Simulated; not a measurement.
# YSb3: one candidate structure, part 2 of 3

Where does YSb3 go from the start given, Ni3Sn (D0_19) type (P6_3/mmc, No. 194)?

DFT PBE, scalar-relativistic, plane waves, PAW. Earlier steps stand in the parts before.

## Step 3: Full relaxation

Edit input.yaml of step 2 so:

```diff
@@ -17,3 +17,3 @@
 kpoints:
-  mp_grid: { grid: [3, 3, 4] }
+  mp_grid: { grid: [6, 6, 8] }
 hamiltonian:
@@ -22,3 +22,2 @@
   occupations: { method: gaussian, width: 0.1 }
-  lower_state_search: "off"
 output:
@@ -27 +26,6 @@
   eigenvalues: true
+relax:
+  adjacent_minimum: "off"
+  f_tol: 0.01
+  max_steps: 80
+  cell: { stress_tol: 0.05 }
```

Command:

```console
$ dft run input.yaml --threads 1 --pin off --max-ram 2560MiB --backend cpu --events-out ev --progress --plain --runs-dir out
```

What it wrote:

```text
Warning: RAYON_NUM_THREADS=1 ignored (pool sized by the plan → 1); use --threads N
Engine: dft, aarch64-unknown-linux-gnu
Pseudopotentials: kind: paw
Pseudopotential: Y, paw, valence charge 11, recommended cutoff 420 eV (normal), Y.paw
Pseudopotential: Sb, paw, valence charge 15, recommended cutoff 420 eV (normal), Sb.paw
Functional definition: PBE
  parameter kappa = 0.804
  parameter beta = 0.06672455060314922
  exchange = pbe_x(kappa = kappa, mu = beta*pi^2/3)
  correlation = pbe_c(beta = beta)
Crystal: 8 atoms, lattice volume = 223.790 Å³
Basis set: ecut = 420 eV, 4411 PW (Γ), exchange–correlation on 96×96×80 points (8 copies of the dense FFT grid, shifted against one another)
Bands: 68, of which v1, the nominal top of the filled ones, is band 56 counted from 1 (55 counted from 0)
Symmetry: 24 space group operations
Space group: P63/mmc (ITA 194), of the structure as read, at distance tolerance 6.1e-5 Å
k-points: 35 of 288
Non-local potential: Y, projectors of the file, l = 0: 3, l = 1: 2, l = 2: 2, l = 3: 1
Non-local potential: Sb, projectors of the file, l = 0: 2, l = 1: 2, l = 2: 2, l = 3: 2
PAW form: soft (Blöchl's): semilocal exchange-correlation on the pseudo side does not see the compensation charge
PAW one-centre angular grid: Y, 590 points (default); XC on 64 Gauss nodes
PAW one-centre angular grid: Sb, 590 points (default); XC on 64 Gauss nodes
Initial density: superposition of atomic densities (neutral atoms: chi_scale 0, normalization atom), corrected by the library's trained network
Initial wavefunctions: pseudopotential atomic-orbital guess
Functional: x = pbe(κ = 0.804, μ = 0.2195149727645171), c = pbe(β = 0.06672455060314922)
SCF iter   1: F=—  HF=-46607.016184 eV  |F-HF|=—  |Δ(HF+E_count)|=         —  Δρ=1.77e-3  dr2=6.49e-3  ethr=1.77e-3  ⟨swp⟩=6.1  Hψ=9051  notcnv=0
preconditioner: auto → Kerker (q_TF=auto, 2.431 Å⁻¹)  [metal: Δε(μ)=0.015 eV  Ē_g=6.562 eV  σ=0.100 eV  W_gap=0.09  n_scr=58 (ndim 8)  ℏωp=14.9 eV  f_vac=0.000  D(μ)=6.33/eV (n_scr^D=44)]
SCF iter   2: F=—  HF=-46607.018271 eV  |F-HF|=—  |Δ(HF+E_count)|=   2.09e-3  Δρ=1.13e-3  dr2=2.94e-3  ethr=5.79e-6  ⟨swp⟩=2.5  Hψ=3539  notcnv=0
SCF iter   3: F=—  HF=-46607.018930 eV  |F-HF|=—  |Δ(HF+E_count)|=   6.59e-4  Δρ=1.84e-4  dr2=1.37e-4  ethr=2.62e-6  ⟨swp⟩=2.0  Hψ=2833  notcnv=0
SCF iter   4: F=—  HF=-46607.018890 eV  |F-HF|=—  |Δ(HF+E_count)|=   4.05e-5  Δρ=9.29e-5  dr2=2.47e-5  ethr=1.23e-7  ⟨swp⟩=3.0  Hψ=4078  notcnv=0
SCF iter   5: F=—  HF=-46607.018796 eV  |F-HF|=—  |Δ(HF+E_count)|=   9.37e-5  Δρ=2.10e-5  dr2=2.11e-6  ethr=2.21e-8  ⟨swp⟩=2.0  Hψ=2734  notcnv=0
SCF iter   6: F=—  HF=-46607.018796 eV  |F-HF|=—  |Δ(HF+E_count)|=   2.85e-7  Δρ=5.76e-6  dr2=1.25e-7  ethr=1.88e-9  ⟨swp⟩=2.0  Hψ=2842  notcnv=0
SCF iter   7: F=-46607.018796 eV  HF=-46607.018796 eV  |F-HF|=3.29e-9  |Δ(HF+E_count)|=   1.52e-8  Δρ=1.63e-6  dr2=1.11e-8  ethr=8.93e-11  ⟨swp⟩=9.1  Hψ=9498  notcnv=0
SCF 1 converged in 7 iterations: F = -46607.018796 eV  dr2 = 1.11e-8
relax step   1: F+E_penalty+E_count = -46607.01879630 eV  Δ(F+E_penalty+E_count) = +0.000e0 eV  max|allowed force component| = 5.061e-1 eV/Å  Δτ_max = 0.0000 Å  P = -1.711 GPa  Ω = 223.790 Å³  (7 SCF iters, dr2 threshold 1.00e-7 eV, accepted)
Crystal: 8 atoms, lattice volume = 212.976 Å³
Basis set: ecut = 420 eV, 4135 PW (Γ), exchange–correlation on 96×96×80 points (8 copies of the dense FFT grid, shifted against one another)
Initial density: handed on by an earlier stage of this run
Initial wavefunctions: those handed on with the density
iter 1 solved again at ethr=1.76e-4 eV; its pass at ethr=3.10e-3 eV (dr2=1.98e-1 eV) is discarded
SCF iter   1: F=—  HF=-46607.534551 eV  |F-HF|=—  |Δ(HF+E_count)|=         —  Δρ=6.22e-3  dr2=1.97e-1  ethr=1.76e-4  ⟨swp⟩=1.1  Hψ=12938  notcnv=0
preconditioner: auto → Kerker (q_TF=auto, 2.451 Å⁻¹)  [metal: Δε(μ)=0.025 eV  Ē_g=6.816 eV  σ=0.100 eV  W_gap=0.14  n_scr=46 (ndim 8)  ℏωp=15.3 eV  f_vac=0.000  D(μ)=5.34/eV (n_scr^D=26)]
SCF iter   2: F=—  HF=-46607.500901 eV  |F-HF|=—  |Δ(HF+E_count)|=   3.36e-2  Δρ=3.77e-3  dr2=7.04e-2  ethr=1.76e-4  ⟨swp⟩=1.7  Hψ=2436  notcnv=0
SCF iter   3: F=—  HF=-46607.483197 eV  |F-HF|=—  |Δ(HF+E_count)|=   1.77e-2  Δρ=6.22e-4  dr2=1.68e-3  ethr=6.28e-5  ⟨swp⟩=2.0  Hψ=2945  notcnv=0
SCF iter   4: F=—  HF=-46607.483066 eV  |F-HF|=—  |Δ(HF+E_count)|=   1.31e-4  Δρ=2.12e-4  dr2=2.23e-4  ethr=1.50e-6  ⟨swp⟩=2.4  Hψ=3061  notcnv=0
SCF iter   5: F=—  HF=-46607.482951 eV  |F-HF|=—  |Δ(HF+E_count)|=   1.15e-4  Δρ=6.19e-5  dr2=1.79e-5  ethr=1.99e-7  ⟨swp⟩=2.5  Hψ=3745  notcnv=0
SCF iter   6: F=—  HF=-46607.482951 eV  |F-HF|=—  |Δ(HF+E_count)|=   4.59e-9  Δρ=2.05e-5  dr2=1.58e-6  ethr=1.60e-8  ⟨swp⟩=2.0  Hψ=2924  notcnv=0
SCF iter   7: F=-46607.482952 eV  HF=-46607.482952 eV  |F-HF|=2.68e-9  |Δ(HF+E_count)|=   3.59e-7  Δρ=4.87e-6  dr2=6.47e-8  ethr=7.14e-10  ⟨swp⟩=7.0  Hψ=9173  notcnv=0
SCF 2 converged in 7 iterations: F = -46607.482952 eV  dr2 = 6.47e-8
relax step   2: F+E_penalty+E_count = -46607.48295167 eV  Δ(F+E_penalty+E_count) = -4.642e-1 eV  max|allowed force component| = 9.825e-2 eV/Å  Δτ_max = 0.1034 Å  P = +1.713 GPa  Ω = 212.976 Å³  energy of the carried Pulay correction = +1.845e-3 eV  (7 SCF iters, dr2 threshold 8.00e-7 eV, accepted)
Crystal: 8 atoms, lattice volume = 220.618 Å³
Basis set: ecut = 420 eV, 4315 PW (Γ), exchange–correlation on 96×96×80 points (8 copies of the dense FFT grid, shifted against one another)
iter 1 solved again at ethr=4.19e-5 eV; its pass at ethr=3.10e-3 eV (dr2=4.70e-2 eV) is discarded
SCF iter   1: F=—  HF=-46607.533752 eV  |F-HF|=—  |Δ(HF+E_count)|=         —  Δρ=2.22e-3  dr2=4.77e-2  ethr=4.19e-5  ⟨swp⟩=1.6  Hψ=12473  notcnv=0
preconditioner: auto → Kerker (q_TF=auto, 2.437 Å⁻¹)  [metal: Δε(μ)=0.013 eV  Ē_g=6.793 eV  σ=0.100 eV  W_gap=0.07  n_scr=58 (ndim 8)  ℏωp=15.0 eV  f_vac=0.000  D(μ)=5.29/eV (n_scr^D=26)]
SCF iter   2: F=—  HF=-46607.526350 eV  |F-HF|=—  |Δ(HF+E_count)|=   7.40e-3  Δρ=1.32e-3  dr2=1.73e-2  ethr=4.19e-5  ⟨swp⟩=1.9  Hψ=2463  notcnv=0
SCF iter   3: F=—  HF=-46607.522394 eV  |F-HF|=—  |Δ(HF+E_count)|=   3.96e-3  Δρ=2.62e-4  dr2=4.13e-4  ethr=1.54e-5  ⟨swp⟩=2.0  Hψ=2791  notcnv=0
SCF iter   4: F=—  HF=-46607.522238 eV  |F-HF|=—  |Δ(HF+E_count)|=   1.57e-4  Δρ=1.01e-4  dr2=5.45e-5  ethr=3.68e-7  ⟨swp⟩=2.0  Hψ=2988  notcnv=0
SCF iter   5: F=—  HF=-46607.522235 eV  |F-HF|=—  |Δ(HF+E_count)|=   3.12e-6  Δρ=3.25e-5  dr2=6.37e-6  ethr=4.86e-8  ⟨swp⟩=2.9  Hψ=4395  notcnv=0
SCF iter   6: F=-46607.522235 eV  HF=-46607.522235 eV  |F-HF|=2.85e-8  |Δ(HF+E_count)|=   8.58e-8  Δρ=9.78e-6  dr2=3.28e-7  ethr=7.14e-10  ⟨swp⟩=7.8  Hψ=9566  notcnv=0
SCF 3 converged in 6 iterations: F = -46607.522235 eV  dr2 = 3.28e-7
relax step   3: F+E_penalty+E_count = -46607.52223473 eV  Δ(F+E_penalty+E_count) = -3.928e-2 eV  max|allowed force component| = 1.768e-2 eV/Å  Δτ_max = 0.0036 Å  P = -0.418 GPa  Ω = 220.618 Å³  energy of the carried Pulay correction = +5.320e-4 eV  (6 SCF iters, dr2 threshold 8.00e-7 eV, accepted)
Crystal: 8 atoms, lattice volume = 219.019 Å³
Basis set: ecut = 420 eV, 4243 PW (Γ), exchange–correlation on 96×96×80 points (8 copies of the dense FFT grid, shifted against one another)
iter 1 solved again at ethr=1.18e-6 eV; its pass at ethr=3.10e-3 eV (dr2=1.32e-3 eV) is discarded
SCF iter   1: F=—  HF=-46607.525807 eV  |F-HF|=—  |Δ(HF+E_count)|=         —  Δρ=4.41e-4  dr2=1.62e-3  ethr=1.18e-6  ⟨swp⟩=2.8  Hψ=11012  notcnv=0
preconditioner: auto → Kerker (q_TF=auto, 2.440 Å⁻¹)  [metal: Δε(μ)=0.027 eV  Ē_g=6.771 eV  σ=0.100 eV  W_gap=0.15  n_scr=58 (ndim 8)  ℏωp=15.1 eV  f_vac=0.000  D(μ)=5.58/eV (n_scr^D=26)]
SCF iter   2: F=—  HF=-46607.525544 eV  |F-HF|=—  |Δ(HF+E_count)|=   2.63e-4  Δρ=2.57e-4  dr2=5.42e-4  ethr=1.18e-6  ⟨swp⟩=2.0  Hψ=2564  notcnv=0
SCF iter   3: F=—  HF=-46607.525289 eV  |F-HF|=—  |Δ(HF+E_count)|=   2.55e-4  Δρ=5.51e-5  dr2=1.64e-5  ethr=4.84e-7  ⟨swp⟩=2.0  Hψ=2774  notcnv=0
SCF iter   4: F=—  HF=-46607.525287 eV  |F-HF|=—  |Δ(HF+E_count)|=   2.60e-6  Δρ=2.22e-5  dr2=2.09e-6  ethr=1.46e-8  ⟨swp⟩=2.3  Hψ=3452  notcnv=0
SCF iter   5: F=-46607.525286 eV  HF=-46607.525286 eV  |F-HF|=2.01e-8  |Δ(HF+E_count)|=   1.07e-7  Δρ=7.70e-6  dr2=2.53e-7  ethr=4.92e-10  ⟨swp⟩=6.5  Hψ=9023  notcnv=0
SCF 4 converged in 5 iterations: F = -46607.525286 eV  dr2 = 2.53e-7
relax step   4: F+E_penalty+E_count = -46607.52528641 eV  Δ(F+E_penalty+E_count) = -3.052e-3 eV  max|allowed force component| = 1.532e-2 eV/Å  Δτ_max = 0.0047 Å  P = -0.021 GPa  Ω = 219.019 Å³  energy of the carried Pulay correction = +8.030e-4 eV  (5 SCF iters, dr2 threshold 5.51e-7 eV, accepted)
Crystal: 8 atoms, lattice volume = 218.830 Å³
iter 1 solved again at ethr=3.51e-8 eV; its pass at ethr=3.10e-3 eV (dr2=3.93e-5 eV) is discarded
SCF iter   1: F=—  HF=-46607.525597 eV  |F-HF|=—  |Δ(HF+E_count)|=         —  Δρ=1.38e-4  dr2=4.79e-5  ethr=3.51e-8  ⟨swp⟩=3.0  Hψ=11287  notcnv=0
preconditioner: auto → Kerker (q_TF=auto, 2.440 Å⁻¹)  [metal: Δε(μ)=0.012 eV  Ē_g=6.779 eV  σ=0.100 eV  W_gap=0.07  n_scr=58 (ndim 8)  ℏωp=15.1 eV  f_vac=0.000  D(μ)=5.51/eV (n_scr^D=26)]
SCF iter   2: F=—  HF=-46607.525572 eV  |F-HF|=—  |Δ(HF+E_count)|=   2.53e-5  Δρ=8.54e-5  dr2=1.86e-5  ethr=3.51e-8  ⟨swp⟩=1.1  Hψ=2384  notcnv=0
SCF iter   3: F=—  HF=-46607.525568 eV  |F-HF|=—  |Δ(HF+E_count)|=   3.98e-6  Δρ=1.25e-5  dr2=4.95e-7  ethr=1.66e-8  ⟨swp⟩=2.0  Hψ=2854  notcnv=0
SCF iter   4: F=—  HF=-46607.525470 eV  |F-HF|=—  |Δ(HF+E_count)|=   9.74e-5  Δρ=4.22e-6  dr2=4.72e-8  ethr=4.42e-10  ⟨swp⟩=3.0  Hψ=4457  notcnv=0
SCF iter   5: F=-46607.525470 eV  HF=-46607.525470 eV  |F-HF|=1.38e-10  |Δ(HF+E_count)|=   1.56e-9  Δρ=1.00e-6  dr2=3.74e-9  ethr=1.31e-11  ⟨swp⟩=6.0  Hψ=8233  notcnv=0
SCF 5 converged in 5 iterations: F = -46607.525470 eV  dr2 = 3.74e-9
relax step   5: F+E_penalty+E_count = -46607.52547027 eV  Δ(F+E_penalty+E_count) = -1.839e-4 eV  max|allowed force component| = 2.450e-3 eV/Å  Δτ_max = 0.0036 Å  P = -0.004 GPa  Ω = 218.830 Å³  energy of the carried Pulay correction = +8.352e-4 eV  (5 SCF iters, dr2 threshold 1.47e-8 eV, accepted)
Basis set: ecut = 420 eV, 4243 PW (Γ), exchange–correlation on 90×90×80 points (8 copies of the dense FFT grid, shifted against one another)
Initial wavefunctions: pseudopotential atomic-orbital guess (no wavefunctions were taken with the density)
iter 1 solved again at ethr=7.17e-8 eV; its pass at ethr=3.10e-3 eV (dr2=8.03e-5 eV) is discarded
SCF iter   1: F=—  HF=-46607.524589 eV  |F-HF|=—  |Δ(HF+E_count)|=         —  Δρ=5.75e-5  dr2=7.31e-7  ethr=7.17e-8  ⟨swp⟩=4.0  Hψ=15199  notcnv=0
preconditioner: auto → Kerker (q_TF=auto, 2.440 Å⁻¹)  [metal: Δε(μ)=0.013 eV  Ē_g=6.779 eV  σ=0.100 eV  W_gap=0.07  n_scr=58 (ndim 8)  ℏωp=15.1 eV  f_vac=0.000  D(μ)=5.51/eV (n_scr^D=26)]
SCF iter   2: F=—  HF=-46607.524470 eV  |F-HF|=—  |Δ(HF+E_count)|=   1.19e-4  Δρ=3.09e-5  dr2=2.24e-7  ethr=6.53e-10  ⟨swp⟩=2.6  Hψ=3962  notcnv=0
SCF iter   3: F=—  HF=-46607.524472 eV  |F-HF|=—  |Δ(HF+E_count)|=   1.58e-6  Δρ=1.37e-6  dr2=2.96e-9  ethr=2.00e-10  ⟨swp⟩=2.0  Hψ=4270  notcnv=0
SCF iter   4: F=—  HF=-46607.524472 eV  |F-HF|=—  |Δ(HF+E_count)|=  9.60e-10  Δρ=4.63e-7  dr2=6.90e-10  ethr=2.65e-12  ⟨swp⟩=2.0  Hψ=3005  notcnv=0
SCF iter   5: F=-46607.524472 eV  HF=-46607.524472 eV  |F-HF|=1.46e-11  |Δ(HF+E_count)|=  1.16e-10  Δρ=1.10e-7  dr2=5.85e-11  ethr=1.00e-12  ⟨swp⟩=4.5  Hψ=8588  notcnv=0
SCF 6 converged in 5 iterations: F = -46607.524472 eV  dr2 = 5.85e-11
relax step   6: F+E_penalty+E_count = -46607.52447153 eV  Δ(F+E_penalty+E_count) = +9.987e-4 eV  max|allowed force component| = 2.533e-3 eV/Å  Δτ_max = 0.0000 Å  P = -0.004 GPa  Ω = 218.830 Å³  stress off target by 6.89e-3 GPa  SCF on the basis re-selected at this cell (its energy is not comparable with the rows above)  (5 SCF iters)
basis re-selected at this cell: Δ(F+E_penalty+E_count) = +9.987e-4 eV, ΔP = +0.000 GPa vs the last step (what re-selecting the basis moved, of the pressure what is left beyond the Pulay correction that the steps carried, after the strain that the cell walked since its last selection, with what the two solves' SCF thresholds leave and, on support functions, any second-order correction that the steps lacked; it is no measure of the basis error at this ecutwfc). The dense FFT grid was sized anew with the basis: this SCF ran on 45×45×40 points, the steps before it on 48×48×40, so part of this shift can come from that change (see relax.cell in the input reference). This SCF's stress stands 6.89e-3 GPa from its target on what of the cell is left free (relax.cell.stress_tol is 5.00e-2 GPa) and its largest allowed force component is 2.53e-3 eV/Å (relax.f_tol is 1.00e-2 eV/Å): within both
SCF converged after 5 iterations
Free energy (F): -46607.524472 eV
Harris-Foulkes:  -46607.524472 eV  (|F-HF|=1.46e-11)
Internal energy: -46607.496922 eV  (E = F + TS)
E sigma→0 (E₀):  -46607.510697 eV
Entropy (-TS):   -0.027550 eV (-3.444 meV/atom)
Fermi energy:    11.548354 eV
--- Per-component energies (eV) ---
  E_band       = -1070.212111
  E_kinetic    = 1852.726409
  E_local      = -9993.463482  (includes V_loc(G=0)·N_el)
  E_nonlocal   = 2271.320267
  E_hartree    = 4424.587107
  E_xc         = -1179.939879
  E_vxc        = -979.272181  (∫ρ·V_xc dr)
  E_paw        = -33101.426850  (= ΣΔE_a)
  E_vpaw       = -3070.696950  (= ΣTr[D̂ρ^β])
  E_aug_tail   = -0.000003  (compensation charges beyond the density's cutoff)
  E_ewald      = -10881.300492
  E_smearing   = -0.027550  (= −TS)
  E_closure    = -0.000000  (closes the sum)
  Σ components = -46607.524472   (vs F -46607.524472, Δ=0.00e0)
--- Forces (eV/Å), atoms counted from 1 ---
  atom   1  Y      0.00000000     0.00000000     0.00000000
  atom   2  Y     -0.00000000    -0.00000000     0.00000000
  atom   3  Sb    -0.00000000    -0.00253254    -0.00000000
  atom   4  Sb     0.00219324    -0.00126627    -0.00000000
  atom   5  Sb     0.00219324     0.00126627     0.00000000
  atom   6  Sb     0.00000000     0.00253254     0.00000000
  atom   7  Sb    -0.00219324     0.00126627     0.00000000
  atom   8  Sb    -0.00219324    -0.00126627    -0.00000000
  max |Σ_I F_I| component: 1.17e-17 eV/Å
--- Stress (GPa, compression-positive) ---
       -0.006893      -0.000000       0.000000
        0.000000      -0.006893       0.000000
        0.000000       0.000000       0.001385
  P = ⅓ Tr σ = -0.0041 GPa (-0.041 kbar)
--- Band table (eV; the first three rows and the last of 35) ---
  k-point 0: bands = ["-31.7285", "-31.7273", "-17.5393", "-17.5231", "-17.5004", "-17.5004", "-17.4987", "-17.4904", "-17.4904", "-17.4738", "-17.4584", "-17.4584", "-17.4433", "-17.4433", "-17.4282", "-17.4282", "-17.4201", "-17.4201", "-17.4188", "-17.4144", "-17.4075", "-17.4075", "-17.4022", "-17.3955", "-17.3955", "-17.3887", "-17.3887", "-17.3801", "-17.3801", "-17.3735", "-17.3702", "-17.3593", "-11.7422", "-11.7422", "-11.7278", "-11.7278", "-11.7160", "-11.6988", "-0.4702", "1.5598", "2.7373", "2.7373", "3.7432", "3.7432", "6.0473", "6.7225", "7.3928", "8.4147", "8.4147", "9.0743", "9.0743", "9.3319", "9.3319", "10.1031", "10.1031", "11.8625", "12.5572", "12.7510", "12.9618", "12.9618", "12.9979", "14.1155", "14.1155", "14.3930", "14.7808", "14.8628", "14.8628", "14.8696"]
  k-point 1: bands = ["-31.7284", "-31.7274", "-17.5387", "-17.5238", "-17.5001", "-17.5001", "-17.4978", "-17.4909", "-17.4909", "-17.4748", "-17.4581", "-17.4581", "-17.4442", "-17.4442", "-17.4281", "-17.4281", "-17.4203", "-17.4203", "-17.4185", "-17.4144", "-17.4069", "-17.4069", "-17.4007", "-17.3941", "-17.3941", "-17.3906", "-17.3906", "-17.3792", "-17.3792", "-17.3736", "-17.3702", "-17.3607", "-11.7416", "-11.7416", "-11.7283", "-11.7283", "-11.7162", "-11.7003", "-0.4077", "1.4635", "2.7746", "2.7746", "3.7087", "3.7087", "6.0996", "6.5731", "7.7064", "8.0919", "8.0919", "8.7033", "8.7033", "9.8324", "9.8324", "10.6008", "10.6008", "11.3316", "12.6238", "12.7872", "12.7941", "12.9909", "12.9909", "14.0640", "14.0640", "14.1202", "14.7646", "14.7646", "14.7702", "14.7702"]
  k-point 2: bands = ["-31.7283", "-31.7275", "-17.5370", "-17.5256", "-17.4992", "-17.4992", "-17.4950", "-17.4922", "-17.4922", "-17.4777", "-17.4571", "-17.4571", "-17.4467", "-17.4467", "-17.4274", "-17.4274", "-17.4211", "-17.4211", "-17.4178", "-17.4144", "-17.4055", "-17.4055", "-17.3963", "-17.3944", "-17.3944", "-17.3905", "-17.3905", "-17.3784", "-17.3784", "-17.3741", "-17.3703", "-17.3645", "-11.7399", "-11.7399", "-11.7297", "-11.7297", "-11.7166", "-11.7044", "-0.2249", "1.1986", "2.8823", "2.8823", "3.6058", "3.6058", "6.2393", "6.4681", "7.7136", "7.7136", "8.1855", "8.1855", "8.2030", "10.3926", "10.7336", "10.7336", "11.4833", "11.4833", "12.5750", "12.8209", "12.8751", "13.0741", "13.0741", "13.9188", "13.9188", "13.9481", "14.4416", "14.4416", "14.5459", "14.5788"]
  k-point 34: bands = ["-31.7278", "-31.7278", "-17.5111", "-17.5111", "-17.4839", "-17.4839", "-17.4825", "-17.4825", "-17.4718", "-17.4718", "-17.4599", "-17.4599", "-17.4502", "-17.4502", "-17.4390", "-17.4390", "-17.4328", "-17.4328", "-17.4190", "-17.4190", "-17.4012", "-17.4012", "-17.3980", "-17.3980", "-17.3970", "-17.3970", "-17.3910", "-17.3910", "-17.3891", "-17.3891", "-17.3762", "-17.3762", "-11.7403", "-11.7403", "-11.7323", "-11.7323", "-11.7046", "-11.7046", "1.2209", "1.2209", "1.8662", "1.8662", "2.9174", "2.9174", "7.5799", "7.5799", "8.1294", "8.1294", "8.3069", "8.3069", "10.2665", "10.2665", "10.7825", "10.7825", "10.9023", "10.9023", "11.5114", "11.5114", "12.1487", "12.1487", "12.6173", "12.6173", "14.0987", "14.0987", "14.1829", "14.1829", "15.2117", "15.2117"]
--- Relaxed structure (5 steps of the walk, 5 accepted, 1 SCFs on fresh bases) ---
  F+E_penalty+E_count = -46607.52447153 eV   max|allowed force component| = 2.533e-3 eV/Å   (the final SCF, on the basis selected at the relaxed cell)
  cell:  # Å, volume = 218.8297 Å³
    - [6.583189749875712, 0.0, 0.0]
    - [-3.291594874937856, 5.701209561325692, 0.0]
    - [0.0, 0.0, 5.830459950876001]
  atoms:
    - { symbol: Y, position: [0.33333333333333326, 0.6666666666666666, 0.24999999999999997] }
    - { symbol: Y, position: [0.6666666666666667, 0.3333333333333332, 0.7499999999999999] }
    - { symbol: Sb, position: [0.8252954087995348, 0.6505908175990698, 0.24999999999999997] }
    - { symbol: Sb, position: [0.1747045912004649, 0.8252954087995346, 0.7499999999999999] }
    - { symbol: Sb, position: [0.3494091824009301, 0.174704591200465, 0.24999999999999997] }
    - { symbol: Sb, position: [0.174704591200465, 0.34940918240093, 0.7499999999999999] }
    - { symbol: Sb, position: [0.8252954087995348, 0.174704591200465, 0.24999999999999997] }
    - { symbol: Sb, position: [0.6505908175990698, 0.8252954087995346, 0.7499999999999999] }
```

Run time: 3.9 min. Hardware: 1 thread of Arm Neoverse V1, shared host; peak memory 0.71 GiB.

Relaxation path:

```
step  energy from step 1 (eV/cell)  largest force component (eV/Å)  pressure (GPa)  volume (Å³)
   1                        0.0000                          0.5061           -1.71       223.79
   2                       -0.4642                          0.0982            1.71       212.98
   3                       -0.5034                          0.0177           -0.42       220.62
   4                       -0.5065                          0.0153           -0.02       219.02
   5                       -0.5067                          0.0024            0.00       218.83
   6                       -0.5057                          0.0025            0.00       218.83
```

Step 1 is the start. Step 6 repeats the geometry before it on a plane-wave basis chosen anew for that cell, so its energy need not be comparable with the rows above.

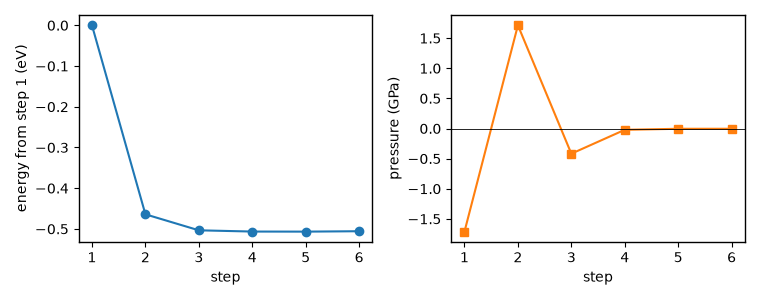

Energy and pressure along the relaxation.

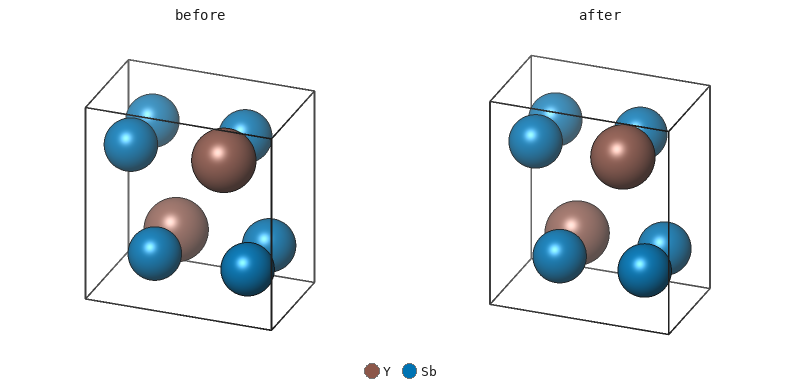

Before and after, at one scale.

|  | before | after | change |
| --- | --- | --- | --- |
| a (Å) | 6.854 | 6.583 | -3.9 % |
| b (Å) | 6.854 | 6.583 | -3.9 % |
| c (Å) | 5.501 | 5.830 | +6.0 % |
| volume (Å³/atom) | 27.97 | 27.35 | -2.2 % |
| shortest distance (Å) | 3.386 | 3.133 | -7.5 % |
| space group (0.01 Å) | P6_3/mmc | P6_3/mmc | same |

Forces and stress were held to the start's 24 operations: a distortion of lower symmetry was not tested.

[end of part 2 of 3]
